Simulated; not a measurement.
**Single-point calculation of C₂H₆B (charge +1)**

C₂H₆B, charge +1, computed with PBE0/def2-TZVP, RKS, dispersion D4.

The geometry was optimised with PBE0/def2-SVP.

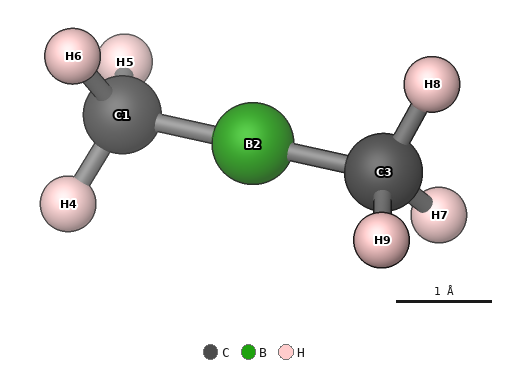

Figure 1. The structure as given in the input (ball-and-stick view, seen at a tilt; atoms are numbered from 1 in the order of the input). Bond lengths as drawn: B–C 1.48 Å and C–H 1.11 Å.

**Results in brief**

| quantity | value |
| --- | --- |
| outcome | converged |
| total energy | −104.278558 hartree |
| SCF energy | −104.275910 hartree |
| dispersion energy | −0.002648 hartree |
| basis functions | 129 |
| SCF solution under orbital rotations | stable |
| hardware | 1 thread of Arm Neoverse V1, 24 GiB of memory available, shared host |
| wall time | 2.5 s |
| peak memory | 0.17 GiB |

**Input file**
```yaml
crystal:
  periodic: [false, false, false]
  atoms:
    - {symbol: C, position_ang: [-0.682305, 1.083655, -0.720876]}
    - {symbol: B, position_ang: [0.010104, -0.004974, -0.001832]}
    - {symbol: C, position_ang: [0.702129, -1.093896, 0.717160]}
    - {symbol: H, position_ang: [-1.779239, 0.937514, -0.674613]}
    - {symbol: H, position_ang: [-0.371842, 1.099765, -1.783920]}
    - {symbol: H, position_ang: [-0.436013, 2.062668, -0.265274]}
    - {symbol: H, position_ang: [0.611417, -2.043613, 0.154628]}
    - {symbol: H, position_ang: [1.776763, -0.854000, 0.835936]}
    - {symbol: H, position_ang: [0.257485, -1.233721, 1.721790]}
basis:
  gaussian:
    orbitals: def2-TZVP
total_charge: 1
hamiltonian:
  xc: {name: PBE0}
  dispersion: d4
```

Run as:
```bash
dft run run.yaml --threads 1 --pin off --max-ram 3480MiB --events-out events.jsonl --progress --plain --runs-dir runs
```

**What the program printed**
```
Functional definition: PBE0
  name "PBE0"
  parameter a = 0.25
  parameter kappa = 0.804
  parameter beta = 0.06672455060314922
  exchange = (1 - a)*pbe_x(kappa = kappa, mu = beta*pi^2/3) + a*exact_x
  correlation = pbe_c(beta = beta)
793 factors; their error is unknown
mean field evaluation 1: about -2824.0316 eV, gradient 8.0e1 eV
mean field evaluation 2: about -2825.2033 eV, gradient 7.0e1 eV
mean field evaluation 4: about -2837.4967 eV, gradient 1.8e0 eV
mean field evaluation 8: about -2837.4920 eV, gradient 4.9e-2 eV
mean field -2837.49203880 eV, -104.2759091047 hartree, gradient 3.8e-5 eV, S^2 0.000000; 0 other end points of the search recorded, 0 dependent functions left out
reference -2837.49206614 eV, -104.2759101093 hartree; 11, 11 occupied and 118, 118 virtual orbitals, 793 factors
Total energy: -2837.56412740 eV, -104.2785583119 hartree
```
